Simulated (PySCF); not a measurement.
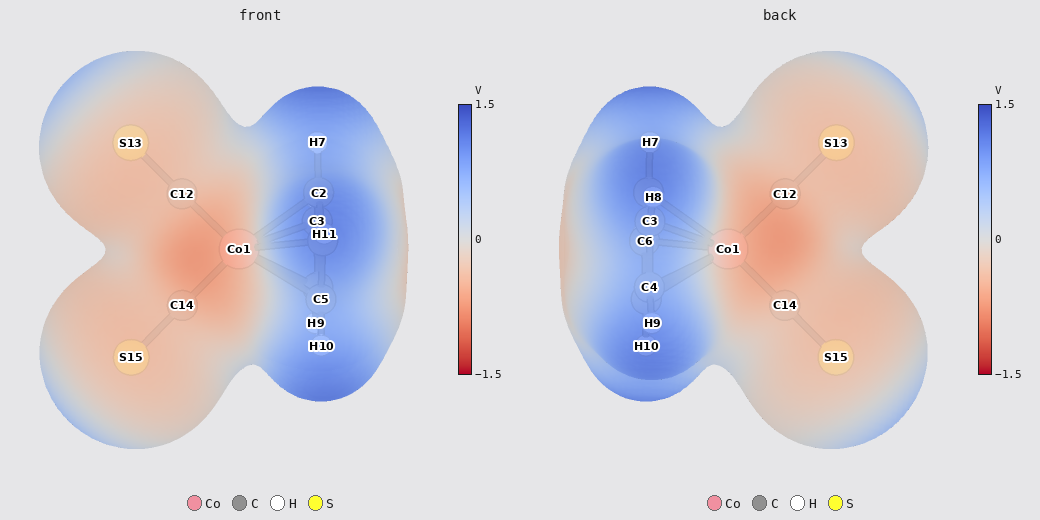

Figure 1: C$_{7}$H$_{5}$CoS$_{2}$ (CoCp(CS)2). The molecular electrostatic potential painted on the density surface at 0.002 e/bohr³, seen from the front and from behind; red is negative and blue positive.

Geometry: PBE0-D3(BJ)/def2-SVP.

All numbers below come from B3LYP/def2-SVPD, SCF density, gas phase in PySCF 2.14.0.

Input

```
{"job": {"kind": "uv", "xc": "B3LYP", "basis": "def2-SVPD", "ip": false, "nstates": 15}, "charge": 0, "multiplicity": 1}
Co    -0.000348    -0.017026    -0.660796
C      1.195223     0.080320     1.033095
C      0.425552    -1.122383     1.082732
C     -0.938932    -0.753533     1.058948
C     -1.014026     0.680138     1.026670
C      0.304005     1.194086     1.036370
H      2.282428     0.136454     1.007833
H      0.822817    -2.135497     1.088507
H     -1.789743    -1.432610     1.048441
H     -1.931193     1.265284     0.987099
H      0.588965     2.243574     0.996720
C      1.198482    -0.033297    -1.867580
S      2.308094    -0.047191    -2.951321
C     -1.192777    -0.051121    -1.874189
S     -2.291317    -0.083318    -2.968549
```

Command:

```sh
OMP_NUM_THREADS=2 python probes_run.py task.json out
```

**Where is the surface potential most negative and most positive?**

The most negative region (about −0.7 V) lies over C12, the most positive (about +1.1 V) over the H atoms.

**What dipole moment does the calculation give?**

Its dipole moment is 1.79 D.

Time and hardware: a run of the TDDFT B3LYP/def2-SVPD calculation behind this (15 atoms in its input) needed 57 s on 2 threads of Intel Xeon 6975P-C, with a peak memory of 1.6 GiB. The host was shared, so the time is rough.
